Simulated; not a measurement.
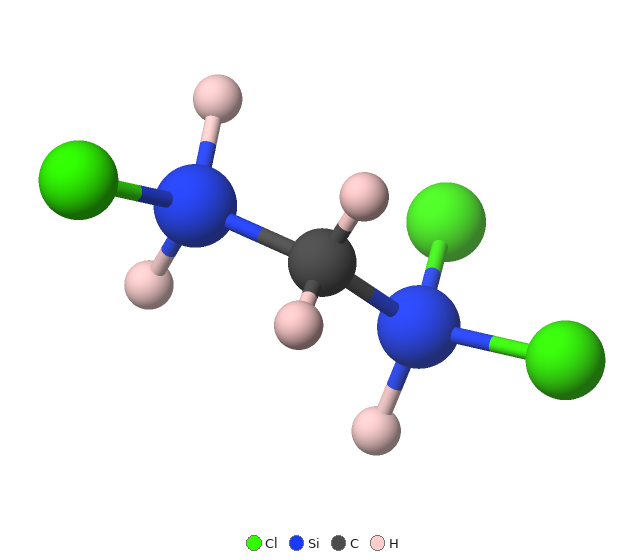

The picture shows a molecular structure as a ball-and-stick model. Every bond is drawn as one stick, whatever its order.

What is the molecular formula?

Answer. CH5Cl3Si2, 11 atoms: 1 carbon, 5 hydrogen, 3 chlorine and 2 silicon.

Describe its rings.

Answer. It has no ring.

Name functional groups in it.

Answer. Among them: Si–H bond.

What is its SMILES?

Answer. Cl[SiH2]C[SiH](Cl)Cl

Count the bonded pairs by element.

Answer. 3 Cl–Si, 3 Si–H, 2 C–Si, 2 C–H.

More results for the same structure follow; atom numbers are the same in all pictures, views and colours differ. The geometry was computed by an optimisation with PBE0-D4/def2-TZVP.

**Symmetry**

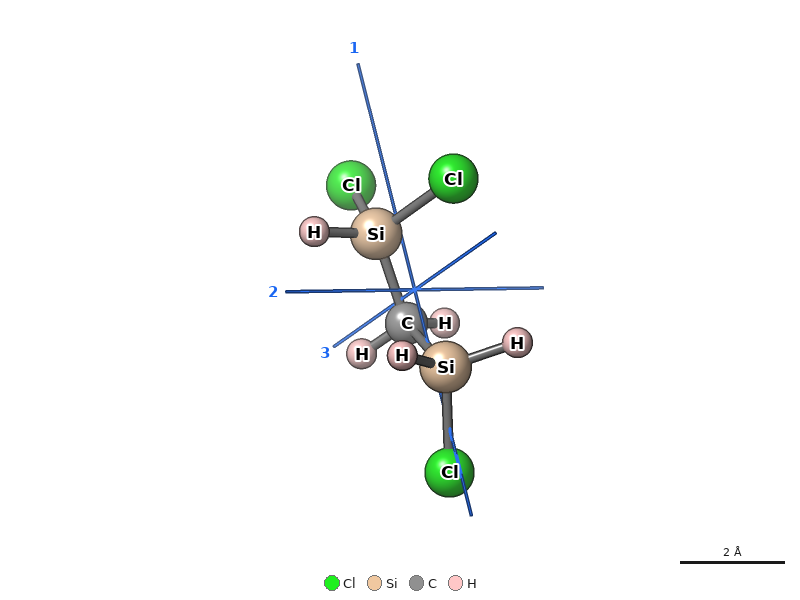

The three principal axes of inertia are drawn and numbered. Atoms fade into the background with distance from the viewer. Masses are those of the most abundant isotopes; constants are for the rigid equilibrium geometry.

Which line is the a axis (least moment of inertia), which b and which c?

Answer. a is line 1, b is line 3, c is line 2; the moments are 221, 964, 1149 u Å².

Classify the rotor and give the rotational constants (cm⁻¹).

Answer. An asymmetric top (C1): A = 0.0761, B = 0.0175, C = 0.0147 cm⁻¹. Ray's parameter κ is −0.91, close to the prolate limit.

**Electronic properties**

Level of theory: RKS revPBE-D4/def2-TZVPP.

Estimate the HOMO–LUMO gap.

Answer. 6.34 eV.

What is the dispersion correction?

Answer. −96.9 kJ/mol.

Give the HOMO energy (Kohn–Sham orbital) at this level.

Answer. −7.42 eV.

**Vibrations**

Harmonic vibrations computed with RKS PBE0-D4/def2-TZVP at a stationary point of the same level.

List the wavenumbers.

Answer. 27 modes: 33, 51, 76, 138, 178, 220, 255, 482, 508, 546, 587, 651, 685, 736, 781, 799, 839, 863, 951, 1015, 1063, 1382, 2242, 2266, 2270, 3057, 3120 cm⁻¹.

**Charges**

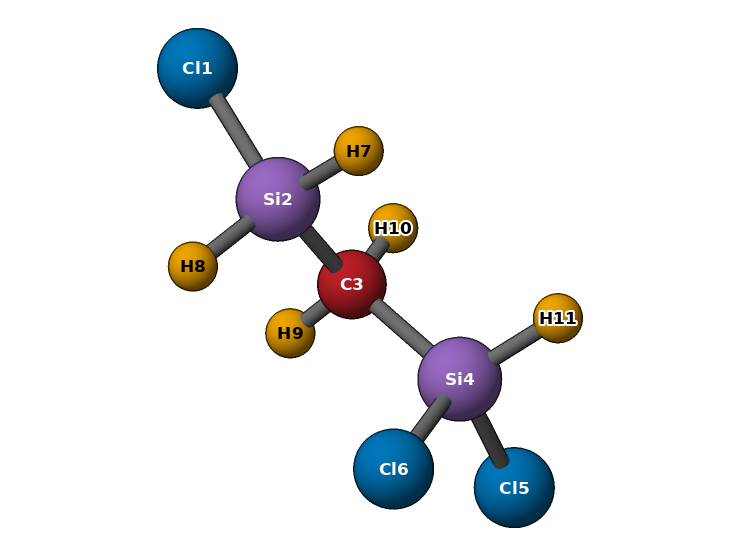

The questions are on Mulliken charges. Method: RKS PBE0-D4/def2-TZVP.

Which atom carries the highest charge (most positive or least negative)?

Answer. Si4 (0.47 e).

And the lowest?

Answer. C3 (−0.43 e).

List the Mulliken charges.

```tsv
atom	value (e)
Cl1	−0.24
Si2	0.32
C3	−0.43
Si4	0.47
Cl5	−0.21
Cl6	−0.22
H7	−0.01
H8	0.00
H9	0.16
H10	0.16
H11	0.00
```

Mulliken values depend strongly on the basis set and can even reverse the polarity of a bond.

Wall times with 11 atoms in the input: revPBE-D4/def2-TZVPP single point, 3.7 s; PBE0-D4/def2-TZVP relaxation, 41 s; PBE0-D4/def2-TZVP vibrational analysis, 69 s. They ran on one NVIDIA H100 GPU, with 2 threads of AMD EPYC 7R13. Launch command: `dft run in.yaml --threads 2 --pin off --events-out ev --progress --plain --max-ram 32768MiB --backend cuda --devices 0, --max-vram 18GiB`. The times give a sense of scale, and aren't a controlled comparison. The hosts and some GPUs were shared with other jobs. The program was a development build.
